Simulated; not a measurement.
**C$_{6}$H$_{4}$Ge (SMILES C#[C][GeH]([C]#C)[C]#C): density, localisation and related maps**

```xyz
11

C     0.4794   -2.6053    1.2871
C     0.3834   -1.4447    0.9819
Ge    0.2447    0.3890    0.5287
C     1.2602    0.7160   -1.0362
C     1.9155    0.9366   -2.0217
C    -1.5706    0.8035    0.1824
C    -2.7238    1.0804   -0.0246
H     0.5624   -3.6343    1.5528
H     0.7663    1.2511    1.6788
H     2.4930    1.1286   -2.8969
H    -3.7450    1.3222   -0.2117
```

Geometry: PBE0-D4/def2-TZVP.

Level of theory: RKS PBE0-D4/def2-TZVPP.

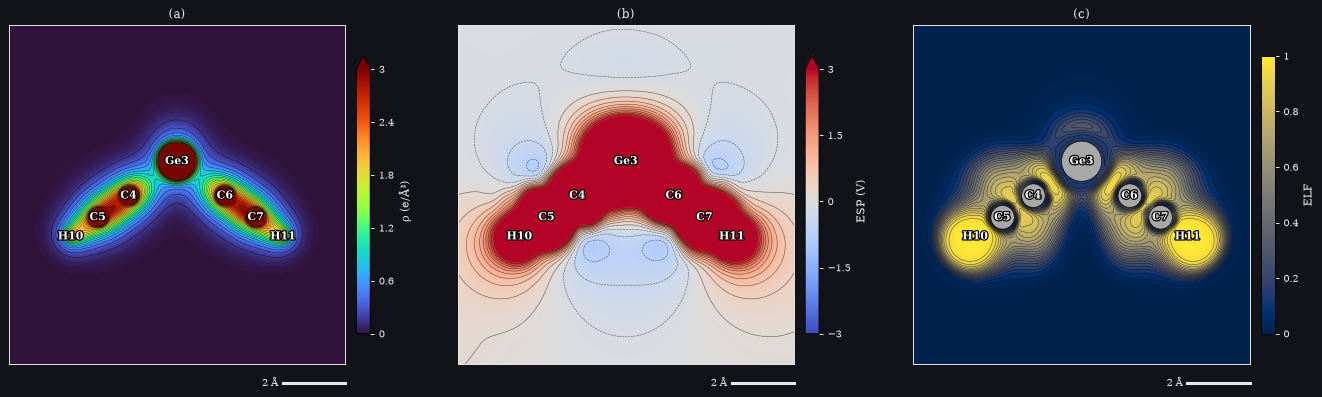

Figure 1. (a) total electron density; (b) electrostatic potential; (c) electron localisation function on the plane of atoms C4, Ge3 and C6. Grey discs cover the atomic cores in the ELF map.

> Read the bonding off the picture.

- The section cuts through Ge, C and H sites.
- C–C (1.20 Å): ρ at the midpoint is about 2.9 e/Å³; the ELF peaks at about 0.85 between the atoms (a short, multiple covalent bond).
- C–Ge (1.89 Å): ρ is about 0.92 e/Å³ halfway; the ELF peaks at about 0.95 in the valence shell of C, 0.7 Å from its nucleus, and is about 0.60 at the midpoint.
- C–H (1.07 Å): the density is about 2.1 e/Å³ at the midpoint; the ELF climbs to about 1 towards the hydrogen, as it does in any bond to H (a covalent bond by its length).
- In this plane, outside the dense part of the molecule, the potential is most negative (−0.9 V) near C4 and C6.

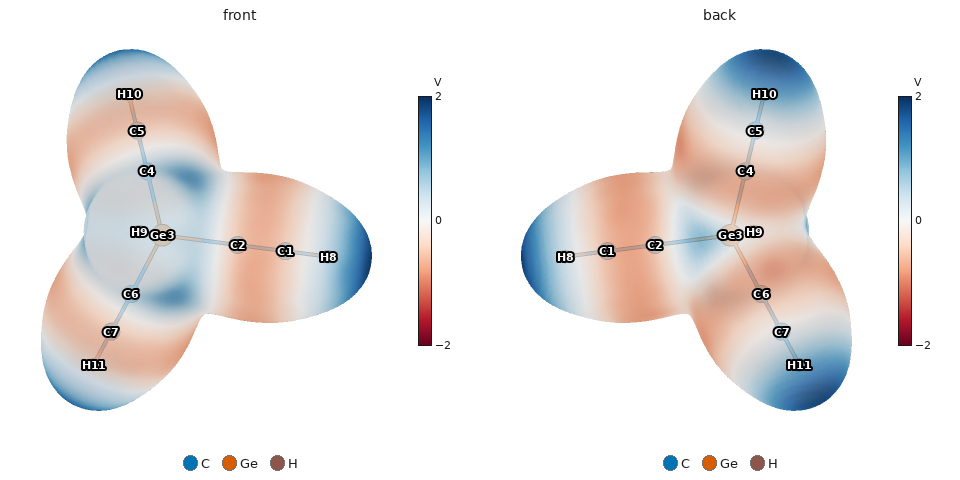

Figure 2. The electrostatic potential painted on the density surface at 0.002 e/bohr³, seen from the front and from behind; the colour scale runs from red (negative) to blue (positive).

> Which sites attract a positive test charge, and which a negative one?

A positive charge is drawn to the negative regions and a negative charge to the positive ones. The most negative region (about −0.9 V) lies over C4, C5, C6 and C7, the most positive (about +1.9 V) over H8, H10 and H11.

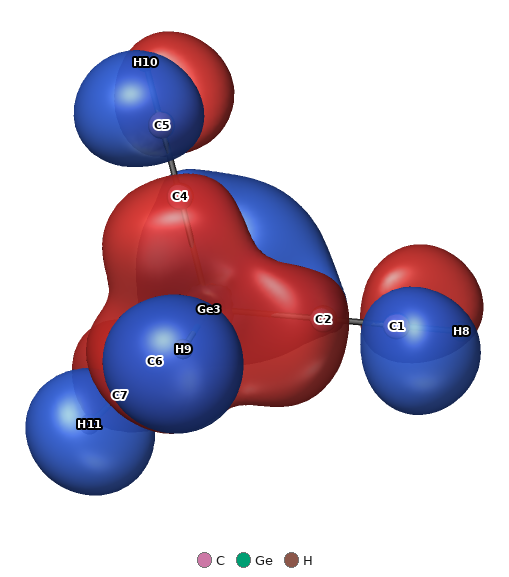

Figure 3. The LUMO at ±0.06 Å⁻³ᐟ² (blue and red are the two phases), seen at an oblique angle.

> Where does this orbital lie, and at what energy?

By Hirshfeld shares it lies mainly on Ge3 (about 20 %), C1 (about 10 %), C5 (about 10 %), C7 (about 10 %), C2 (about 10 %), C4 (about 10 %) and C6 (about 10 %). Its energy is −0.44 eV.

Run time: the PBE0-D4/def2-TZVPP single point behind this (11 atoms in its input) needed 4.4 s of wall time on 4 threads of Intel Xeon Platinum 8259CL. The command was `dft run in.yaml --threads 4 --pin off --events-out ev --progress --plain --max-ram 11315MiB`. The host was shared with other jobs. The program was a development build.
